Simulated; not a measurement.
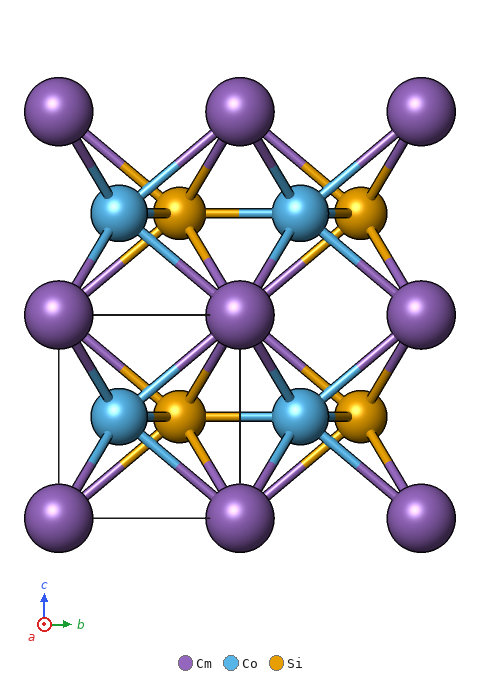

Projection along an edge of the hexagonal mesh, stacking direction c upwards. Every atom sits on one of the three columns of the mesh; call them A, B, C in the order in which they first turn up. The sequence starts with the first layer at or above the cell's origin.

The compound is CmCoSi, taken as coordinates from a relaxation at fixed volume with DFT PBEsol, scalar-relativistic, plane waves, PAW; the starting structure was generated, so it need not be a known form of this composition.

### List the layers of one repeat.

Cm(A) – Si(B)+Co(C) (two layers in 3.86 Å).

Heights of the layers:

| layer | atoms (column) | height (Å) | to next (Å) |
| --- | --- | --- | --- |
| 1 | Cm(A) | 0.00 | 1.93 |
| 2 | Si(B)+Co(C) | 1.93 | 1.93 |

Cost: a run of the PBEsol fixed-volume relaxation behind this (3 atoms in its input) took 50 s (wall time) on 4 threads (processor not recorded). The program was a development build.
